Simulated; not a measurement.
**Single-point calculation, with input and output: LuSI**

System: LuSI (slab, 3 atoms in the cell).
Method: DFT, PBE, dispersion d3bj, plane waves, norm-conserving potentials, no spin polarisation.

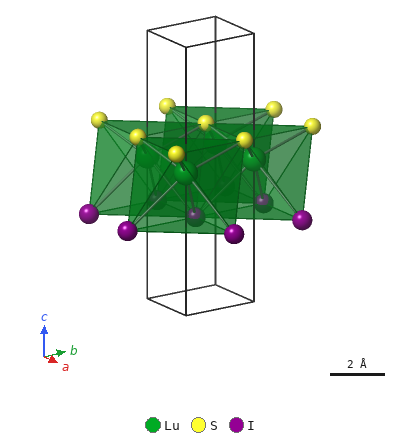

Fig. 1: The structure (polyhedral view of the cell of the calculation, with the vacuum cut short, seen slightly off an axis; polyhedra are completed across the faces of the cell).

Input file
```yaml
crystal:
  lattice:
    - [4.1063685607, 0.0, 0.0]
    - [-2.0531842803, 3.4864896969, 0.0]
    - [0.0, 0.0, 32.0]
  atoms:
    - { symbol: Lu, position: [-0.000574013, -0.0011480261, 0.5098673217] }
    - { symbol: S, position: [0.3350041126, 0.6700082252, 0.5445067295] }
    - { symbol: I, position: [0.6655699004, 0.3311398008, 0.4456259487] }
  periodic: [true, true, false]
kpoints:
  mp_grid: { grid: [9, 9, 1] }
hamiltonian:
  xc: pbe
  dispersion: d3bj
  pseudopotentials: { kind: nc, accuracy: standard }
scf:
  occupations: { method: gaussian, width: 0.02 }
output:
  forces: true
  eigenvalues: true
  stress: true
```

Hardware: 2 threads of Arm Neoverse V1, 24 GiB of memory available, shared host.

Launch command:
```bash
dft run input.yaml --threads 2 --pin off --max-ram 5632MiB --backend cpu --events-out ev --progress --plain --runs-dir out
```

Output
```
Engine: dft, aarch64-unknown-linux-gnu
Pseudopotentials: kind: nc
Pseudopotential: Lu, nc, valence charge 25, recommended cutoff 1360.569312 eV (normal), Lu.nc.paw (PseudoDojo's, or run here from an input of PseudoDojo's; its table is named by hamiltonian.pseudopotentials.accuracy)
Pseudopotential: S, nc, valence charge 6, recommended cutoff 770 eV (normal), S.nc.paw (PseudoDojo's, or run here from an input of PseudoDojo's; its table is named by hamiltonian.pseudopotentials.accuracy)
Pseudopotential: I, nc, valence charge 7, recommended cutoff 952.398519 eV (normal), I.nc.paw (PseudoDojo's, or run here from an input of PseudoDojo's; its table is named by hamiltonian.pseudopotentials.accuracy)
Functional definition: PBE
  parameter kappa = 0.804
  parameter beta = 0.06672455060314922
  exchange = pbe_x(kappa = kappa, mu = beta*pi^2/3)
  correlation = pbe_c(beta = beta)
Crystal: 3 atoms, lattice volume = 458.138 Å³
Basis set: ecut = 1360.569312 eV, 52173 PW (Γ), exchange–correlation on 100×100×800 points (8 copies of the dense FFT grid, shifted against one another)
Bands: 23, of which v1, the nominal top of the filled ones, is band 19 counted from 1 (18 counted from 0)
Symmetry: 2 space group operations
Space group: Cm (ITA 8), of the structure as read, at distance tolerance 7.7e-5 Å
k-points: 25 of 81 (time reversal used)
Non-local potential: Lu, projectors of the file, l = 0: 2, l = 1: 2, l = 2: 2, l = 3: 2
Non-local potential: S, projectors of the file, l = 0: 2, l = 1: 2, l = 2: 2
Non-local potential: I, projectors of the file, l = 0: 2, l = 1: 2, l = 2: 2, l = 3: 2
Initial density: superposition of atomic densities (neutral atoms: chi_scale 0, normalization atom)
Initial wavefunctions: pseudopotential atomic-orbital guess
Functional: x = pbe(κ = 0.804, μ = 0.2195149727645171), c = pbe(β = 0.06672455060314922)
SCF iter   1: F=—  HF=-7365.235771 eV  |F-HF|=—  |Δ(HF+E_count)|=         —  Δρ=1.65e-2  dr2=2.94e0  ethr=3.10e-3  ⟨swp⟩=17.5  Hψ=5646  notcnv=0
preconditioner: auto → Resta (q_TF=auto, 1.802 Å⁻¹)  ε∞=2.3  [insulator: Δε(μ)=2.894 eV  Ē_g=8.365 eV  σ=0.020 eV  W_gap=1.00  n_scr=30 (ndim 8)  ℏωp=9.5 eV  f_vac=0.772  D(μ)=0.00/eV (n_scr^D=0)  ε∞_Penn≈2.3  vacuum switching on, ρ_ref=5.1e-3 e/Å³]
SCF iter   2: F=—  HF=-7364.505210 eV  |F-HF|=—  |Δ(HF+E_count)|=   7.31e-1  Δρ=8.18e-3  dr2=4.45e-1  ethr=3.10e-3  ⟨swp⟩=5.8  Hψ=1604  notcnv=0
SCF iter   3: F=—  HF=-7364.470575 eV  |F-HF|=—  |Δ(HF+E_count)|=   3.46e-2  Δρ=6.01e-3  dr2=1.79e-1  ethr=1.17e-3  ⟨swp⟩=4.7  Hψ=1763  notcnv=0
SCF iter   4: F=—  HF=-7364.455218 eV  |F-HF|=—  |Δ(HF+E_count)|=   1.54e-2  Δρ=3.00e-3  dr2=3.04e-2  ethr=4.71e-4  ⟨swp⟩=5.0  Hψ=1590  notcnv=0
SCF iter   5: F=—  HF=-7364.454388 eV  |F-HF|=—  |Δ(HF+E_count)|=   8.30e-4  Δρ=7.43e-4  dr2=1.97e-3  ethr=8.01e-5  ⟨swp⟩=3.9  Hψ=1327  notcnv=0
SCF iter   6: F=—  HF=-7364.455232 eV  |F-HF|=—  |Δ(HF+E_count)|=   8.44e-4  Δρ=1.44e-4  dr2=9.07e-5  ethr=5.20e-6  ⟨swp⟩=3.7  Hψ=1500  notcnv=0  defer=1
SCF iter   7: F=—  HF=-7364.455103 eV  |F-HF|=—  |Δ(HF+E_count)|=   1.28e-4  Δρ=6.71e-5  dr2=1.66e-5  ethr=2.39e-7  ⟨swp⟩=3.6  Hψ=1339  notcnv=0
SCF iter   8: F=—  HF=-7364.455115 eV  |F-HF|=—  |Δ(HF+E_count)|=   1.17e-5  Δρ=2.86e-5  dr2=2.56e-6  ethr=4.38e-8  ⟨swp⟩=3.4  Hψ=1302  notcnv=0
SCF iter   9: F=—  HF=-7364.455115 eV  |F-HF|=—  |Δ(HF+E_count)|=   5.79e-8  Δρ=1.76e-5  dr2=8.84e-7  ethr=6.74e-9  ⟨swp⟩=3.4  Hψ=1416  notcnv=0
SCF iter  10: F=-7364.455115 eV  HF=-7364.455115 eV  |F-HF|=1.67e-8  |Δ(HF+E_count)|=   1.33e-7  Δρ=3.33e-6  dr2=2.04e-8  ethr=2.63e-10  ⟨swp⟩=12.8  Hψ=5348  notcnv=0
SCF 1 converged in 10 iterations: F = -7364.455115 eV  dr2 = 2.04e-8
```

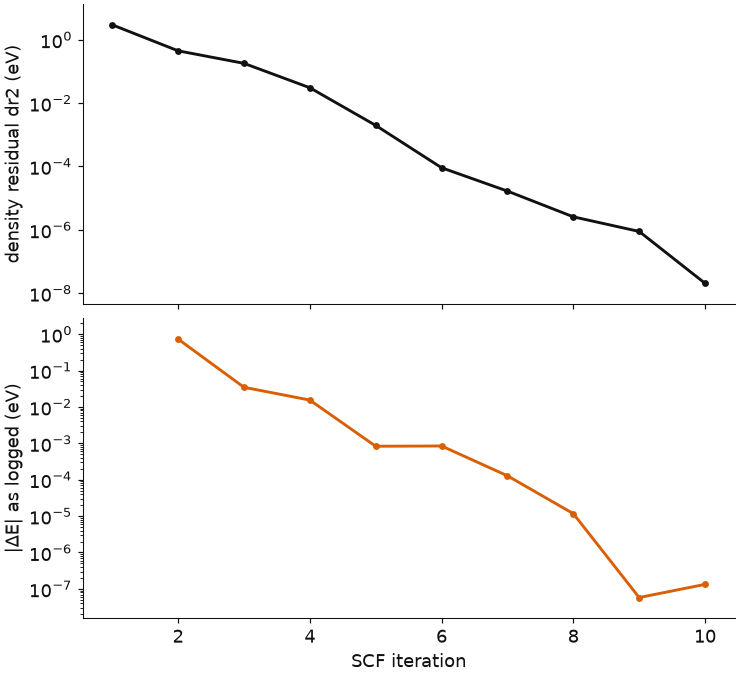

Fig. 2: Convergence of the self-consistent field: density residual dr2 and size of the energy change against the SCF iteration. The residual falls at every step.

```
SCF converged after 10 iterations
Free energy (F): -7364.455115 eV
Harris-Foulkes:  -7364.455115 eV  (|F-HF|=1.67e-8)
Internal energy: -7364.455115 eV  (E = F + TS)
E sigma→0 (E₀):  -7364.455115 eV
Fermi energy:    -4.774811 eV
--- Per-component energies (eV) ---
  E_band       = -624.349517
  E_kinetic    = 4378.019122
  E_local      = -69300.599547  (includes V_loc(G=0)·N_el)
  E_nonlocal   = -1380.684550
  E_hartree    = 33329.666785
  E_xc         = -1205.143627
  E_vxc        = -980.411265  (∫ρ·V_xc dr)
  E_ewald      = 26814.951385
  E_disp       = -0.664683  (pairwise vdW)
  E_smearing   = -0.000000  (= −TS)
  E_closure    = 0.000000  (closes the sum)
  Σ components = -7364.455115   (vs F -7364.455115, Δ=0.00e0)
--- Forces (eV/Å), atoms counted from 1 ---
  atom   1  Lu    -0.00000000    -0.00594479     0.01190248
  atom   2  S      0.00000000     0.00439963    -0.00193779
  atom   3  I      0.00000000     0.00155192    -0.01001419
  max |Σ_I F_I| component: 4.95e-5 eV/Å
--- 2D stress c σ (N/m, compression-positive) ---
       -0.920791       0.000000       0.000000
        0.000000      -0.269397       0.000000
        0.000000       0.000000       0.000000
  P = ½ c Tr σ = -0.5951 N/m
--- Band table (eV; the first three rows and the last of 25) ---
  k-point 0: bands = ["-61.5469", "-32.2646", "-32.1439", "-32.1413", "-18.4611", "-17.2937", "-10.1683", "-10.1583", "-10.1555", "-10.1321", "-10.1295", "-10.1101", "-10.0624", "-9.2702", "-8.0096", "-7.9297", "-7.0849", "-6.4368", "-6.3517", "-2.6245", "-2.4945", "-2.3230", "-1.7047"]
  k-point 1: bands = ["-61.5467", "-32.2625", "-32.1560", "-32.1441", "-18.3898", "-17.2650", "-10.1667", "-10.1557", "-10.1548", "-10.1363", "-10.1301", "-10.1037", "-10.0676", "-9.2459", "-8.0817", "-7.9635", "-6.9481", "-6.8857", "-6.5908", "-2.7068", "-2.4522", "-1.9540", "-1.3601"]
  k-point 2: bands = ["-61.5460", "-32.2571", "-32.1863", "-32.1511", "-18.2069", "-17.1863", "-10.1676", "-10.1562", "-10.1461", "-10.1411", "-10.1317", "-10.0890", "-10.0791", "-9.2132", "-8.3910", "-7.8565", "-7.7201", "-6.9181", "-6.8317", "-2.9638", "-2.0710", "-1.9700", "-0.5905"]
  k-point 24: bands = ["-61.5452", "-32.2484", "-32.2140", "-32.1780", "-17.9363", "-17.0342", "-10.1774", "-10.1553", "-10.1419", "-10.1346", "-10.1232", "-10.1019", "-10.0815", "-9.2865", "-8.8338", "-8.1556", "-8.0032", "-7.3708", "-6.9232", "-2.9468", "-1.8728", "-1.3260", "-0.6993"]
```

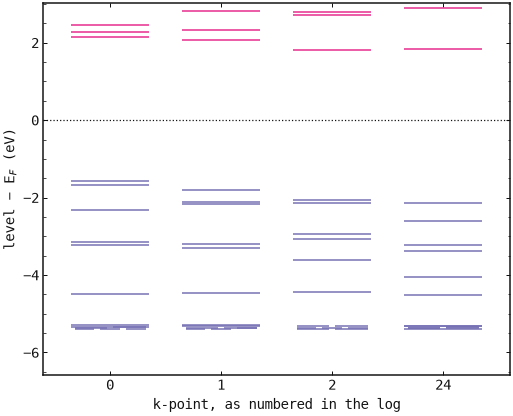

Fig. 3: Kohn–Sham levels near the Fermi level (dotted) at the few k-points that the log prints; levels within 0.02 eV of each other stand side by side. Among these points the highest filled and lowest empty levels are 3.39 eV apart; the gap on the full mesh, 3.15 eV, has an edge at a point that isn't printed.

Results in brief

```csv
quantity,value
outcome,converged
electrons treated,38
free energy,−7364.4551 eV
Fermi energy,−4.775 eV
gap on the k-point mesh,3.15 eV
largest force (length of the vector),0.013 eV/Å
wall time,2 min (CPU time 3.9 min)
peak memory,2.1 GiB
```

Remarks

Settings chosen away from the usual ones: hamiltonian.pseudopotentials set to {"kind": "nc", "accuracy": "standard"}; basis.ecutwfc removed.
